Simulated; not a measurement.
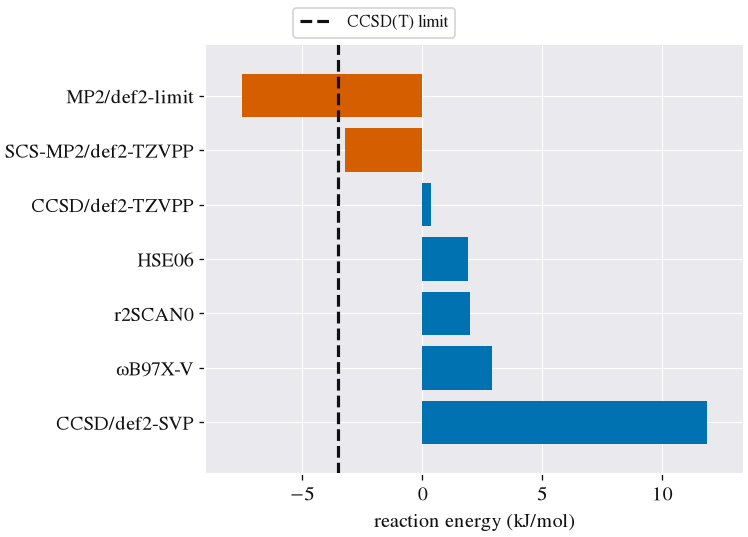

Electronic reaction energy of CH₇BN₂ (CNBN) + HBr (Br) → CH₅BBrN (CNBBr) + NH₃ (N) (SMILES in brackets) at several levels (functionals in def2-TZVPP unless a basis is named), isolated molecules at PBE0-D4 triple-zeta geometries, minima by their frequencies, no zero-point or thermal terms. The line is frozen-core CCSD(T) at the basis limit (MP2 extrapolated from triple and quadruple zeta, plus CCSD(T) less MP2 in a smaller set). No dispersion term is added to HSE06 and r2SCAN0. The distance of SCS-MP2/def2-TZVPP, CCSD/def2-TZVPP and CCSD/def2-SVP to the limit includes basis error.

**What range do the values span, the line included?**

From −7.5 kJ/mol (MP2/def2-limit) to 11.9 kJ/mol (CCSD/def2-SVP).

**Which level comes closest to the line (CCSD(T) limit), and which misses most?**

Closest SCS-MP2/def2-TZVPP (−3.2 kJ/mol), against −3.5 kJ/mol; farthest CCSD/def2-SVP (11.9 kJ/mol).

Caveats: no scalar relativity up to krypton; outer-core shells are correlated without core-valence functions, which makes the correlated values less sure; one conformer of each flexible molecule.
